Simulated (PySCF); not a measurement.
# H3O+ (SMILES [OH3+]): levels of theory compared

We compute a comparison of 6 runs (B3LYP/aug-cc-pVTZ, M06-L/aug-cc-pVTZ, PBE/aug-cc-pVTZ, PBE0/aug-cc-pVTZ, TPSS/aug-cc-pVTZ, revPBE/aug-cc-pVTZ) of H3O+. 

Program for the calculation: PySCF 2.14.0.

3 further runs of the same task are left out: 3 set aside as unsound or not needed. Runs told in other sessions of the task aren't counted.

## (1) The structure to begin with

H3O+: 4 atoms, total charge +1, spin state singlet. As SMILES, `[OH3+]`. The coordinates come from a GFN2-xTB relaxation.

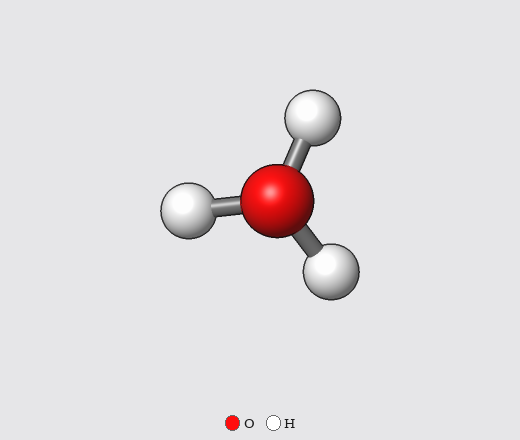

Viewed from a chosen angle; oxygen red, hydrogen white.

## (2) A single-point energy at B3LYP/aug-cc-pVTZ (run 1)

Input file job.py:

```python
from pyscf import gto, dft

mol = gto.Mole()
mol.atom = 'O 0.196050 -0.061020 -0.056900; H 0.214230 0.919440 0.016470; H -0.413410 -0.366620 -0.765680; H 0.003130 -0.491800 0.806120'
mol.spin = 0
mol.charge = 1
mol.basis = 'aug-cc-pvtz'
mol.verbose = 4
mol.max_memory = 1860
mol.build()

mf = dft.RKS(mol)
mf.xc = 'b3lyp'
mf.grids.level = 5
mf.conv_tol = 1e-10
mf.kernel()
if not mf.converged:
    mf = mf.newton().run(mf.mo_coeff, mf.mo_occ)

energy = mf.e_tot
print(f'total energy: {energy:.8f} hartree')
```

Started as:

```console
$ OMP_NUM_THREADS=1 python job.py
```

Log:

```text
PySCF version 2.14.0

[... 66 lines left out ...]
converged SCF energy = -76.7384780363546
total energy: -76.73847804 hartree
```

Run time: 8.1 s. Hardware: 1 thread of Arm Neoverse V1, shared host; peak memory 0.58 GiB.

## (3) A single-point energy at M06-L/aug-cc-pVTZ (run 2)

Input file job.py:

```python
from pyscf import gto, dft

molecule = gto.M(
    atom=[
    ('O', (0.196050, -0.061020, -0.056900)),
    ('H', (0.214230, 0.919440, 0.016470)),
    ('H', (-0.413410, -0.366620, -0.765680)),
    ('H', (0.003130, -0.491800, 0.806120)),
],
    charge=1,
    basis='aug-cc-pvtz',
    max_memory=1860,
    verbose=3,
)

calc0 = dft.RKS(molecule, xc='m06-l')
calc0.grids.level = 5
calc0.conv_tol = 1e-10
calc0.kernel()
if not calc0.converged:
    calc0 = calc0.newton().run(calc0.mo_coeff, calc0.mo_occ)

e_tot = calc0.e_tot
print('E = %.10f Eh' % e_tot)
```

Started as:

```console
$ OMP_NUM_THREADS=1 python job.py
```

Log:

```text
converged SCF energy = -76.7212607107469
E = -76.7212607107 Eh
```

Wall time 18 s (1 thread of Arm Neoverse V1, shared host); peak memory 0.63 GiB.

Runs 3 to 5 aren't shown in full; the table further down has their settings and results.

## (4) The energy at revPBE/aug-cc-pVTZ (run 6)

Input file run.py:

```python
# [OH3+]
from pyscf import gto, dft

mol = gto.M(
    atom=[
    ('O', (0.196050, -0.061020, -0.056900)),
    ('H', (0.214230, 0.919440, 0.016470)),
    ('H', (-0.413410, -0.366620, -0.765680)),
    ('H', (0.003130, -0.491800, 0.806120)),
],
    spin=0,
    charge=1,
    basis='aug-cc-pvtz',
    verbose=3,
    max_memory=1860,
)

mf = dft.RKS(mol)
mf.xc = 'revpbe'
mf.conv_tol = 1e-10
mf.grids.level = 5
mf.kernel()
if not mf.converged:
    mf = mf.newton().run(mf.mo_coeff, mf.mo_occ)

etot = mf.e_tot
print('E = %.10f Eh' % etot)
```

Started as:

```console
$ OMP_NUM_THREADS=1 python run.py
```

Log:

```text
converged SCF energy = -76.7142675551863
E = -76.7142675552 Eh
```

It took 7.8 s on 1 thread of Arm Neoverse V1, shared host; peak memory 0.58 GiB.

## (5) The series

```
run               level  energy (Eh)  HOMO energy (eV)  LUMO energy (eV)  HOMO–LUMO gap (eV)  wall time
  1   B3LYP/aug-cc-pVTZ   -76.738478            -20.41             -7.74               12.67      8.1 s
  2   M06-L/aug-cc-pVTZ   -76.721261            -19.02             -7.55               11.46       18 s
  3     PBE/aug-cc-pVTZ   -76.652249            -18.69             -8.23               10.46      7.8 s
  4    PBE0/aug-cc-pVTZ   -76.655262            -20.72             -7.24               13.48      7.8 s
  5    TPSS/aug-cc-pVTZ   -76.741973            -18.80             -7.97               10.83       19 s
  6  revPBE/aug-cc-pVTZ   -76.714268            -18.66             -8.25               10.41      7.8 s
```

## (6) Outcome

| quantity | value |
| --- | --- |
| run 6: total energy | -76.71427 Eh |
| run 6: HOMO energy | -18.66 eV |
| run 6: LUMO energy | -8.25 eV |
| run 6: HOMO–LUMO gap | 10.41 eV |

The HOMO–LUMO gap runs from 10.41 eV (revPBE/aug-cc-pVTZ) to 13.48 eV (PBE0/aug-cc-pVTZ). Totals of different functionals can't be ranked against each other. All runs together took 69 s, the longest 19 s.
